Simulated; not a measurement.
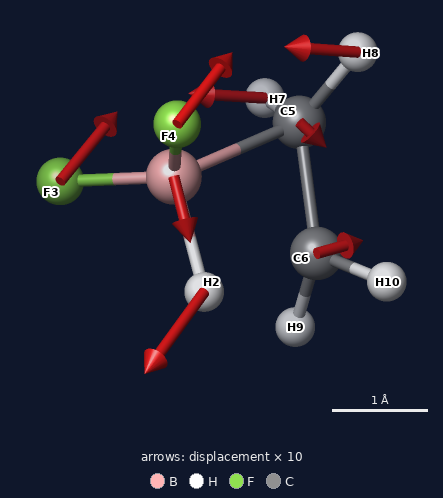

This is a saddle-point search of C2H5BF2 (coarse preliminary run). The starting structure is drawn; red arrows show the displacements, 10 times their true length. The two geometries are superimposed by the best rigid fit.

Style: ball-and-stick. Shown at a tilt.

The reaction that was planned forms B1–C5, H2–C6 and breaks B1–H2 (atoms numbered from 1 in input order).

All numbers below come from RKS PBE0-D4/def2-SVP.

The input:
```yaml
crystal:
  periodic: [false, false, false]
  atoms:
    - {symbol: B, position_ang: [-0.624464, 0.335180, -0.686452]}
    - {symbol: H, position_ang: [-1.279939, -0.461845, 0.048748]}
    - {symbol: F, position_ang: [-0.648814, -0.236557, -1.924346]}
    - {symbol: F, position_ang: [-1.234313, 1.543391, -0.517422]}
    - {symbol: C, position_ang: [0.984009, 0.273559, 0.062170]}
    - {symbol: C, position_ang: [0.075197, -0.576763, 0.764109]}
    - {symbol: H, position_ang: [1.712926, -0.187305, -0.607327]}
    - {symbol: H, position_ang: [1.246258, 1.233964, 0.510243]}
    - {symbol: H, position_ang: [0.115178, -1.663206, 0.624901]}
    - {symbol: H, position_ang: [-0.346238, -0.260418, 1.725174]}
basis:
  gaussian: {orbitals: def2-SVP}
hamiltonian: {xc: pbe0, dispersion: d4}
saddle:
  f_tol: 0.04
  max_steps: 70
  order_check: false
  mode_guess:
    - [1.4234, 0.5943, -0.1585]
    - [0.3645, -0.7038, 1.0458]
    - [0.0000, 0.0000, 0.0000]
    - [0.0000, 0.0000, 0.0000]
    - [-0.9061, 0.0347, -0.4217]
    - [-0.8819, 0.0748, -0.4655]
    - [0.0000, 0.0000, 0.0000]
    - [0.0000, 0.0000, 0.0000]
    - [0.0000, 0.0000, 0.0000]
    - [0.0000, 0.0000, 0.0000]
```

**What happened in the run?**

The search converged after 7 steps with a largest force component of 0.0013 eV/Å and a curvature of −9.00 eV/Å² along the mode that it followed. H2 moves most after the best rigid fit: 0.13 Å. Largest moves by element: H 0.13 Å, F 0.11 Å, B 0.07 Å, C 0.06 Å. Near-neighbour distances that change, for instance: H2–C6 1.537 → 1.713 Å, C5–C6 1.429 → 1.387 Å, B1–C5 1.775 → 1.810 Å, B1–H2 1.267 → 1.275 Å. Bond angles that change, for instance: F3–B1–C5 112.6° → 106.7°, H2–B1–C5 101.7° → 107.3°, B1–C5–H7 111.2° → 105.9°.

Cost: the run behind this (10 atoms in its input) needed 26 s of wall time on 4 threads (processor not recorded). The program was a development build.
